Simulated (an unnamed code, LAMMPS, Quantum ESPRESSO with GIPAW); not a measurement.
# From local structure to NMR parameters in Al4B6Ca2Na4O19

The model is an aluminoborate glass of 35 atoms, Al4B6Ca2Na4O19, relaxed by DFT.

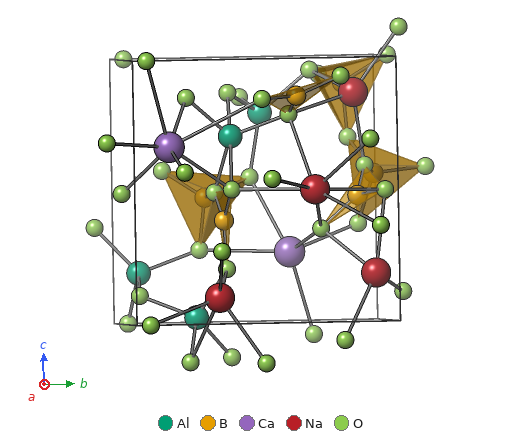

The relaxed model (aluminium teal, boron orange, calcium purple, sodium red, oxygen green). Bonds to atoms that aren't drawn are left out. Some periodic images of atoms are drawn too.

```
atom  surroundings  mean bond (Å)
Na13         Na[5]          2.436
Na14         Na[6]          2.511
Na15         Na[5]          2.490
Na16         Na[7]          2.602
```

Q: Estimate the NMR parameters of these atoms (PBE; GIPAW shieldings, PAW field gradients).

Shifts follow from reference lines fitted to measured solids with this functional and these files. 23Na: δ = (557.0 − σ) / 1.351, zero at aqueous Na+, fitted to 4 measured sites in Na2S, NaCl, NaF and NaOH, with a scatter of 2.5 ppm (standard error over the points kept). Those crystals were relaxed in atoms and cell by the unnamed code on the PAW set used for this model (soft_2). The σ that goes into the line is σ_iso plus the shape term of a spherical sample, 7.7 ppm here. No line is used for 43Ca: fewer than four measured compounds were at hand. Of the shifts, some of 23Na (fitted from 7.17 to 49.8 ppm) lie beyond the fitted range, where the error can exceed the scatter.

σ_iso is given with the printed shape term taken off. C_Q is for 23Na.

```
atom  σ_iso (ppm)  span (ppm)  δ_iso (ppm)  C_Q (MHz)   η_Q
Na13        534.9        27.7         10.6       2.79  0.29
Na14        529.8        39.2         14.4      -3.42  0.60
Na15        538.9        41.6          7.7      -4.87  0.27
Na16        547.3        21.2          1.5       4.77  0.44
```

A cell this small, quenched at 20 K/ps, samples local units but gives no reliable shares of them. Strain and the lack of motion tend to raise the couplings of tetrahedral and modifier sites above measured ones. The cell's shape was held, which leaves principal stresses that differ by up to 5.6 GPa. The response used a single k-point, (¼, ¼, ¼). In tests on three oxide cells of about 25 atoms that left errors of 1 to 3.5 ppm on Si and Al, under 1 ppm on B, Li and H and 5 to 12 ppm on O (r.m.s., against a shifted 2×2×2 mesh); other nuclei were not tested. Spans missed by up to 10 ppm on Si and Al and by tens of ppm on O, so none are given for anions. The reference line of 23Na has a scatter of 2.5 ppm.

Wall times in the study that this comes from, which may hold more runs than are used here (PBE, Na4Ca2Al4B6O19, 35 atoms), on shared hosts:

| program | run | k-mesh | cutoff | hardware | wall time |
| --- | --- | --- | --- | --- | --- |
| unnamed code | SCF and fields at the nuclei | 2×2×2 | 420 eV | 2 threads of Intel Xeon at 2.30GHz | 17 s |

Each time is that of one step. Some steps read the files of earlier runs, which need not all be listed here.

[Logs are printed without paths, hosts, clocks, repeated set-up lines and the standing remarks that a program may print on its own settings, such as how far it seeks lower states.]

[Hosts, paths, dates, database ids (printed as entryN), source tags and the programs' standing remarks are cut or masked in the printed files.]

[Where a shifted k mesh is named, it is that of the shielding runs; field gradients and relaxations by the unnamed code can have run on the unshifted mesh.]

[This study's Quantum ESPRESSO runs used a patched development version (8.0dev).]
